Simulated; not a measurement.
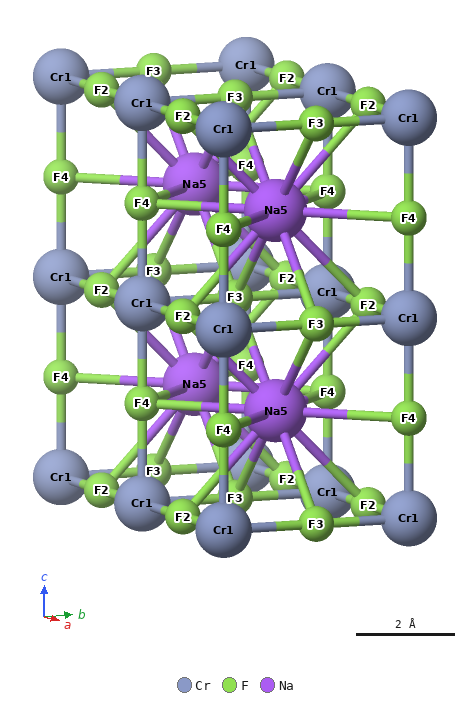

Figure 1. The structure as given in the input (ball-and-stick view of the cell of the calculation, repeated 2 × 1 × 2, seen slightly off an axis; atoms are numbered from 1 in the order of the input).

**Mending a geometry relaxation on NaCrF₃**

System: NaCrF₃ (Pm-3m, 5 atoms in the cell).
Method of the first run: DFT, PBE, plane waves, PAW, Ueff = 6.45 eV on Cr d.

The structure is a generated one, with these elements put on the sites of a known structure type; it need not be a known phase. Text and figures count atoms from 1; the logs count them from 0 in places.

### The input, the first run
```yaml
crystal:
  lattice:
    - [4.16601967, 0.0, 0.0]
    - [0.0, 4.16601967, 0.0]
    - [0.0, 0.0, 4.16601967]
  atoms:
    - { symbol: Cr, position: [0.0, 0.0, 0.0], spin: 3.2 }
    - { symbol: F, position: [0.5, 0.0, 0.0] }
    - { symbol: F, position: [0.0, 0.5, 0.0] }
    - { symbol: F, position: [0.0, 0.0, 0.5] }
    - { symbol: Na, position: [0.5, 0.5, 0.5] }
kpoints:
  mp_grid: { grid: [4, 4, 4], shift: [0, 0, 0] }
magnetization:
  spin_polarized: true
scf:
  occupations: { method: fermi_dirac, width: 0.0254 }
  max_iter: 100
hamiltonian:
  pseudopotentialss: { kind: paw }
  xc: pbe
  hubbard:
    projectors: all-electron-ortho-atomic
    sites: [{ species: Cr, l: d, u_eff: 6.45 }]
basis:
  ecutwfc: 420
output:
  forces: true
  stress: true
  eigenvalues: true
relax:
  max_steps: 40
  cell: {}
```

Launched with:
```bash
dft run input.yaml --threads 1 --pin off --max-ram 2560MiB --backend cpu --events-out ev --progress --plain --runs-dir out
```

Hardware: 1 thread of Intel Xeon (Granite Rapids), 64 GiB of memory available, shared host.

### Output (the first run)
```
Error: YAML parse error: error: line 20 column 3: unknown field `pseudopotentialss`, expected one of xc, dispersion, noncollinear_xc, pseudopotentials, hubbard, deformation_potential_offset, integrals
  --> <input>:20:3
   |
18 |   max_iter: 100
19 | hamiltonian:
20 |   pseudopotentialss: { kind: paw }
   |   ^ unknown field `pseudopotentialss`, expected one of xc, dispersion, noncollinear_xc, pseudopotentials, hubbard, deformation_potential_offset, integrals
21 |   xc: pbe
22 |   hubbard:
   |
```

**Diagnose this run and give a change of the input that cures it.**

The input was spoiled on purpose: a misspelt key (`hamiltonian.pseudopotentials`). The program refused the input: “YAML parse error: error: line 20 column 3: unknown field `pseudopotentialss`, expected one of xc, dispersion, noncollinear_xc, pseudopotentials, hubbard, deformation_potential_offset, integrals --> <input>:20:3 | 18 | max_iter: 100 19 | hamiltonian: 20 | pseudopotentialss: { kind: paw } | ^ unknown field …”

A run of the same system that converges differs from this input as follows (lines with − go, lines with + come):
```diff
-  max_iter: 100
-  pseudopotentialss: { kind: paw }
+  pseudopotentials: { kind: paw }
```

### Output, shortened to warnings, some set-up lines, iterations and results (the second run)
```
WARN: this relaxation goes on in a lower state, found at its end (end_state_compared): [file] holds labels of the higher one, and is kept as [file]
Basis set: ecut = 420 eV, 1365 PW (Γ), exchange–correlation on 60×60×60 points (8 copies of the dense FFT grid, shifted against one another)
Symmetry: 48 space group operations
k-points: 10 of 64
Initial density: superposition of atomic densities (chi_scale 0.1, normalization cell, long waves kept (reshape's long-wave potential 0.02 eV rms))
[...]
SCF iter   1: F=—  HF=-7295.462307 eV  |F-HF|=—  |Δ(HF+E_count)|=         —  Δρ=1.67e-1 (↑1.67e-1 ↓7.43e-2)  dr2=2.88e1  dr2_m=3.38e0  M=4.000 μB ∫|m|=4.567 μB  β_m=1.00  …
SCF iter   2: F=—  HF=-7289.685201 eV  |F-HF|=—  |Δ(HF+E_count)|=    5.78e0  Δρ=2.76e-2 (↑2.76e-2 ↓2.75e-2)  dr2=1.95e0  dr2_m=3.11e-2  M=4.000 μB ∫|m|=4.368 μB  β_m=1.00  …
SCF iter   3: F=—  HF=-7289.799794 eV  |F-HF|=—  |Δ(HF+E_count)|=   1.15e-1  Δρ=1.75e-2 (↑1.75e-2 ↓1.58e-2)  dr2=7.18e-1  dr2_m=8.40e-3  M=4.000 μB ∫|m|=4.294 μB  β_m=0.30  …
SCF iter   4: F=—  HF=-7289.873070 eV  |F-HF|=—  |Δ(HF+E_count)|=   7.33e-2  Δρ=9.63e-3 (↑9.63e-3 ↓6.21e-3)  dr2=1.03e-1  dr2_m=1.22e-2  M=4.000 μB ∫|m|=4.244 μB  β_m=0.30  …
SCF iter   5: F=—  HF=-7289.987047 eV  |F-HF|=—  |Δ(HF+E_count)|=   1.14e-1  Δρ=4.66e-3 (↑4.66e-3 ↓3.77e-3)  dr2=3.79e-2  dr2_m=4.64e-3  M=4.000 μB ∫|m|=4.239 μB  β_m=1.00  …
[... 198 lines ...]
SCF iter   2: F=—  HF=-7290.857244 eV  |F-HF|=—  |Δ(HF+E_count)|=   5.19e-8  Δρ=9.64e-6 (↑9.31e-6 ↓9.64e-6)  dr2=1.82e-7  dr2_m=1.11e-9  M=4.000 μB ∫|m|=4.036 μB  …
SCF iter   3: F=-7290.857244 eV  HF=-7290.857244 eV  |F-HF|=4.26e-10  |Δ(HF+E_count)|=   5.20e-8  Δρ=7.81e-7 (↑7.81e-7 ↓6.50e-7)  dr2=5.29e-10  dr2_m=3.77e-11  M=4.000 μB …
SCF iter   1: F=—  HF=-7290.857244 eV  |F-HF|=—  |Δ(HF+E_count)|=         —  Δρ=1.01e-7 (↑1.01e-7 ↓6.54e-8)  dr2=8.52e-12  dr2_m=6.61e-13  M=4.000 μB ∫|m|=4.036 μB  …
SCF iter   2: F=—  HF=-7290.857244 eV  |F-HF|=—  |Δ(HF+E_count)|=   4.04e-7  Δρ=2.60e-5 (↑2.60e-5 ↓2.49e-5)  dr2=1.39e-6  dr2_m=6.86e-9  M=4.000 μB ∫|m|=4.036 μB  …
SCF iter   3: F=-7290.857244 eV  HF=-7290.857244 eV  |F-HF|=1.16e-9  |Δ(HF+E_count)|=   4.05e-7  Δρ=1.04e-6 (↑1.04e-6 ↓8.55e-7)  dr2=1.76e-9  dr2_m=4.55e-11  M=4.000 μB …
a single-point calculation of the run's input, under the relaxation's own `scf.mixing.negative_modes` where the relaxation goes by `scf.lower_state_search: light` itself or types `scf.max_iter`, was made at the relaxed geometry, from the density of the relaxation's final state, in 8 SCF iterations …
SCF converged after 7 iterations
Magnetization: 4.0000 μB (24.0000 up, 20.0000 down)
Absolute magnetization: 4.0356 μB (∫|ρ↑−ρ↓|, with the PAW one-centre terms)
Spin contamination: 0.0063 ħ² per cell (⟨S²⟩ above its minimum at these occupations)
Per-site moments (μB) at R_I (Å): [(3.1450375024198873, 0.8255149675622303), (0.025055279434907797, 0.8927210746896297), (0.00523494011028705, 0.8255149675622303), (0.025055279434907658, 0.8927210746896297), (0.0021690506788247916, 1.2159053741407173)]
Free energy (F): -7290.857244 eV
Harris-Foulkes:  -7290.857244 eV  (|F-HF|=2.73e-12)
Internal energy: -7290.857244 eV  (E = F + TS)
E sigma→0 (E₀):  -7290.857244 eV
Fermi energy:    5.631732 eV
--- Per-component energies (eV) ---
  E_band       = -665.880193
  E_kinetic    = 1079.649039
  E_local      = -5168.702958  (includes V_loc(G=0)·N_el)
  E_nonlocal   = 421.069734
  E_hartree    = 2014.017987
  E_xc         = -415.474678
  E_vxc        = -531.340184  (∫ρ·V_xc dr)
  E_hubbard    = 1.229304  (on-site DFT+U / exact-exchange correction)
  E_vhub       = -11.547415  (the Hubbard potential's part of the band-sum identity)
  E_paw        = -2064.371503  (= ΣΔE_a)
  E_vpaw       = -483.050842  (= ΣTr[D̂ρ^β])
  E_aug_tail   = 0.006478  (compensation charges beyond the density's cutoff)
  E_ewald      = -3158.280646
  E_smearing   = -0.000000  (= −TS)
  E_closure    = 0.000000  (closes the sum)
  Σ components = -7290.857244   (vs F -7290.857244, Δ=0.00e0)
--- Forces (eV/Å), atoms counted from 1 ---
  atom   1  Cr     0.00000000     0.00000000     0.00000000
  atom   2  F      0.00000000     0.00000000     0.00000000
  atom   3  F      0.00000000    -0.00000000    -0.00000000
  atom   4  F      0.00000000     0.00000000    -0.00000000
  atom   5  Na    -0.00000000     0.00000000    -0.00000000
  max |Σ_I F_I| component: 4.73e-29 eV/Å
--- Stress (GPa, compression-positive) ---
        0.005354       0.000000       0.000000
        0.000000       0.000818       0.000000
        0.000000       0.000000       0.005354
  P = ⅓ Tr σ = 0.0038 GPa (0.038 kbar)
[...]
```

### The two runs side by side

```tsv
quantity	the first run	the second run
outcome	refused	converged
free energy per atom (eV)	–	−1458.1714
gap on the mesh (eV)	–	1.29
net moment of the cell (μB)	–	4.00
absolute moment of the cell (μB)	–	4.04
pressure (GPa)	–	0.00
volume per atom (Å³)	–	15.00
largest force (eV/Å)	–	0.000
irreducible k-points	–	18
```
